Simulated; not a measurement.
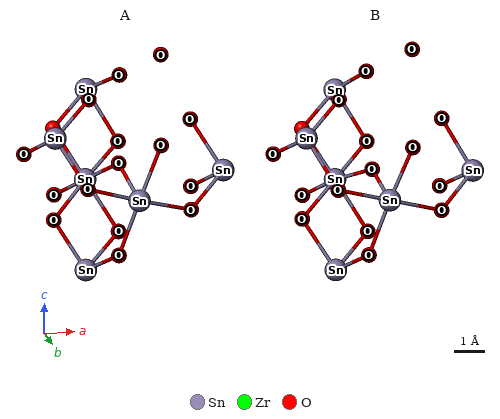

Two geometries of a defect cell of composition Sn$_{22}$ZrO$_{48}$, drawn at one scale. One is the start of a relaxation, the other its converged end. A ball-and-stick model of the atoms within 4.2 Å of the atom that moves most (axes of the cell of the calculation (origin shifted)), seen from a free direction.

The calculation used DFT, PBEsol, PAW, plane waves. (plane-wave cutoff 420 eV; k-point mesh 1 × 1 × 1; mesh shifted by (0.25, 0.25, 0.25); collinear spin; atoms relaxed in a fixed cell; force threshold 0.03 eV/Å; at most 80 steps)

Q: Which geometry has the lower energy?

A: Structure B is the relaxed one. The atoms of the start lie slightly off their symmetric places, so part of the fall in energy undoes that. After 8 geometry steps the energy has fallen by 1.360 eV per cell of the calculation. The largest force component goes from 3.3 to 0.029 eV/Å. The largest move is that of an O atom, 0.25 Å along [1 2 −2]. By element the largest moves are O 0.25 Å, Zr 0.19 Å, Sn 0.08 Å. The lattice vectors keep their values. Some distances before and after: O–Sn 2.145 → 2.044 Å, O–Sn 2.048 → 1.989 Å, O–Sn 2.097 → 2.040 Å, O–Sn 2.022 → 2.071 Å. Bond angles that change, for instance: Sn–O–Sn 127.4° → 135.5°, O–Sn–O 90.0° → 97.4°, O–Sn–O 89.9° → 83.8°. The program noted that the starting moments weren't kept. The run took 18 s on 1 × NVIDIA GB200 with 8 threads of Arm Neoverse-V2, peak memory 2 GiB.
